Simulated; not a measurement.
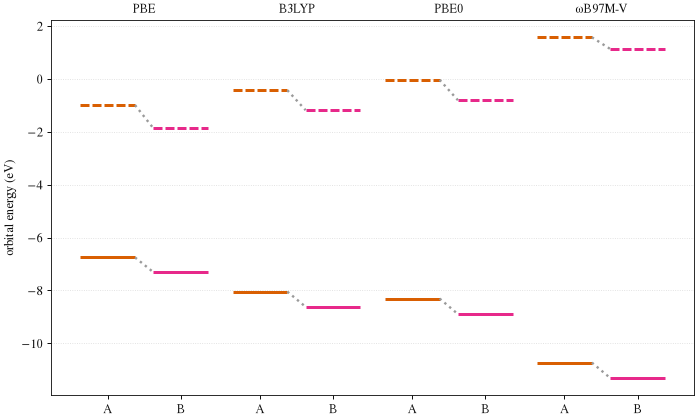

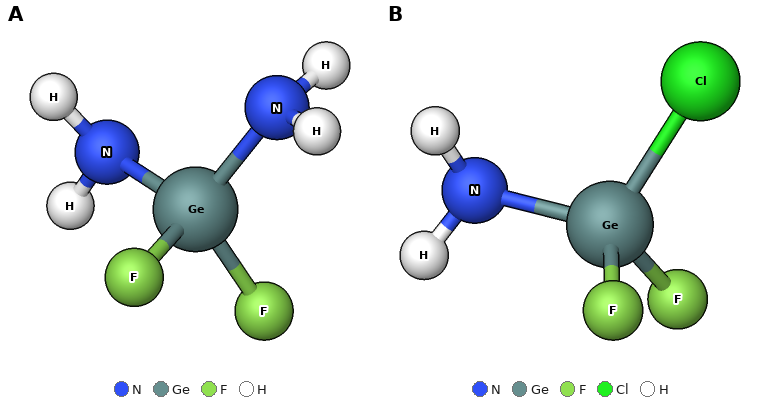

One change: A, GeN₂H₄F₂ (SMILES [NH2][Ge]([NH2])([F])[F]), becomes B, GeNH₂ClF₂ (SMILES [NH2][Ge]([F])([F])[Cl]). NH₂ on Ge is replaced by Cl. HOMO (solid) and LUMO (dashed) computed in def2-TZVPP at PBE0-D4/def2-TZVP geometries, both minima by their frequencies, gas phase. Empty levels above zero depend strongly on the basis.

> What does the change do to HOMO and LUMO?

PBE: the HOMO falls by 0.56 eV, the LUMO falls by 0.87 eV, and the separation goes from 5.76 to 5.44 eV. B3LYP: the HOMO falls by 0.57 eV, the LUMO falls by 0.76 eV, and the separation goes from 7.62 to 7.44 eV. PBE0: the HOMO falls by 0.59 eV, the LUMO falls by 0.77 eV, and the separation goes from 8.27 to 8.09 eV. ωB97M-V: the HOMO falls by 0.58 eV, the LUMO falls by 0.44 eV, and the separation goes from 12.30 to 12.44 eV.

> Do the functionals agree on the effect?

They agree on the direction for both levels; the HOMO shift lies between −0.59 and −0.56 eV and the LUMO shift between −0.87 and −0.44 eV, while the separations themselves differ by up to 7.0 eV between functionals.
